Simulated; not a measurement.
## Electronic structure of H$_{3}$O$_{4}$Si···C$_{3}$H$_{7}$ in real space

Input

```
crystal:
  periodic: [false, false, false]
  atoms:
    - {symbol: Si, position_ang: [0.468604, -1.572988, -0.724019]}
    - {symbol: O, position_ang: [0.842080, -0.232639, 0.070953]}
    - {symbol: C, position_ang: [-0.713919, 1.132010, 0.512753]}
    - {symbol: C, position_ang: [-0.249374, 2.267355, -0.303948]}
    - {symbol: C, position_ang: [-0.435526, 0.992912, 1.879494]}
    - {symbol: H, position_ang: [0.412326, 0.210965, 1.335234]}
    - {symbol: O, position_ang: [0.507261, -1.459626, -2.362673]}
    - {symbol: O, position_ang: [1.473430, -2.822635, -0.350405]}
    - {symbol: O, position_ang: [-1.107403, -1.909301, -0.367762]}
    - {symbol: H, position_ang: [-1.441427, 0.459264, 0.070968]}
    - {symbol: H, position_ang: [-0.108281, 1.988941, -1.346596]}
    - {symbol: H, position_ang: [0.669012, 2.696679, 0.096638]}
    - {symbol: H, position_ang: [-1.032392, 3.036662, -0.253723]}
    - {symbol: H, position_ang: [0.080579, 1.802059, 2.384186]}
    - {symbol: H, position_ang: [-1.099574, 0.378648, 2.477134]}
    - {symbol: H, position_ang: [1.372386, -1.577773, -2.757596]}
    - {symbol: H, position_ang: [1.868680, -2.777940, 0.520563]}
    - {symbol: H, position_ang: [-1.506561, -2.612593, -0.881203]}
basis:
  gaussian: {orbitals: def2-TZVPP}
hamiltonian: {xc: pbe0, dispersion: d4}
output: {orbitals: {seedname: orbitals}}
```

Launched as:

```sh
dft run in.yaml --threads 2 --pin off --events-out ev --progress --plain --max-ram 20480MiB --backend cuda --devices 0, --max-vram 18GiB
```

A transition-state structure; geometry: PBE0-D4/def2-TZVP.

The calculation used RKS PBE0-D4/def2-TZVPP.

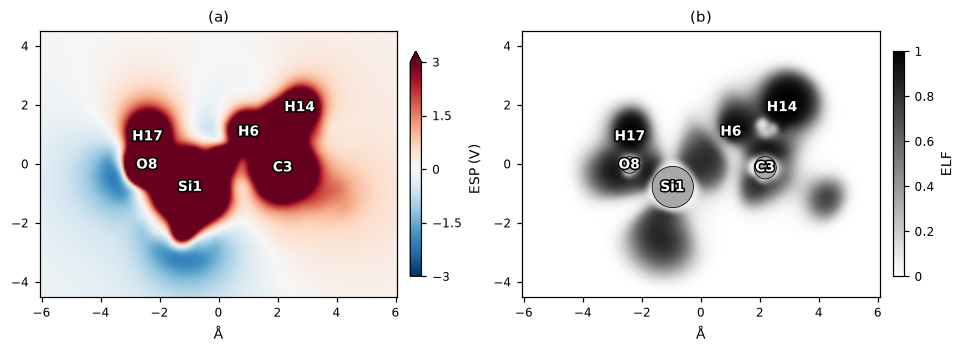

Figure 1. (a) electrostatic potential; (b) ELF on the plane of atoms Si1, O8 and H17. Grey discs cover the atomic cores in the ELF map.

> Interpret the plot.

- The plane passes through Si, C, H and O nuclei.
- O–H (0.96 Å): the ELF climbs to about 1 towards the hydrogen, as it does in any bond to H (a covalent bond by its length).
- Si–O (1.65 Å): the ELF peaks at about 0.90 between the atoms; a polar covalent bond.
- The ELF also peaks beside O7 and O8, away from the bonds: lone-pair regions.
- Outside the dense part of the complex the potential is most negative (−2.1 V) near O8.

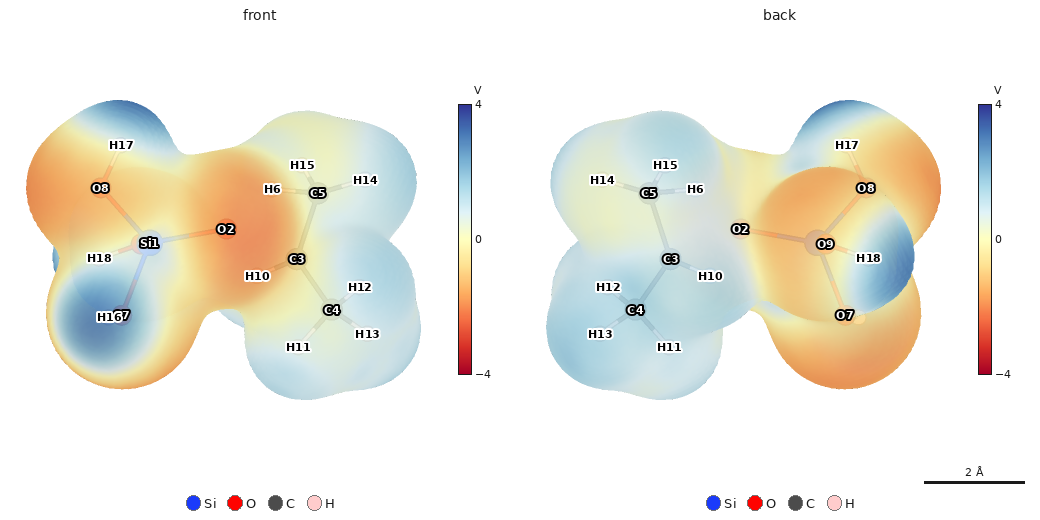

Figure 2. The molecular electrostatic potential painted on the density surface at 0.004 e/bohr³, seen from the front and from behind; red is negative and blue positive.

> Describe the electrostatic potential map.

The most negative region (about −2.0 V) lies over O2, the most positive (about +3.0 V) over H16, H17 and H18. O2 is a likely acceptor of a hydrogen bond.

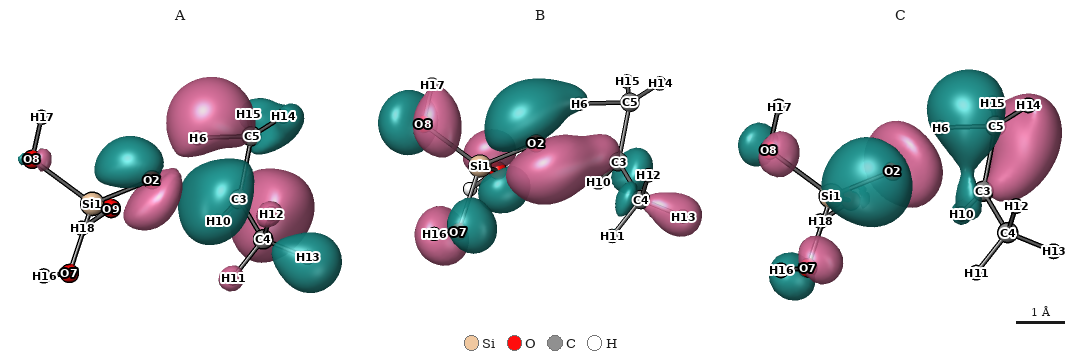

Figure 3. Three frontier orbitals at ±0.1 Å⁻³ᐟ² (teal and pink are the two phases), in no order.

> Order the three orbitals by energy and name them.

B is the HOMO−1 (−8.06 eV). By Hirshfeld shares it lies mainly on O2 (about 50 %), O8 (about 15 %), O7 (about 10 %) and O9 (about 5 %); largely a combination of lone pairs on O2, O8, O7 and O9. C is the HOMO (−7.14 eV). By Hirshfeld shares it lies mainly on O2 (about 45 %), C5 (about 20 %) and Si1 (about 5 %). A is the LUMO (−1.45 eV). Its weight (Hirshfeld) is mainly on C3 (about 45 %), C5 (about 10 %), O2 (about 10 %), H6 (about 5 %) and C4 (about 5 %).

> What is the HOMO–LUMO gap?

5.69 eV between the orbital energies.

Time and hardware: the PBE0-D4/def2-TZVPP run behind this (18 atoms in its input) took 2.2 s on one NVIDIA H100 GPU, with 2 threads of AMD EPYC 7R13. The host and GPU were shared, and the program was a development build.
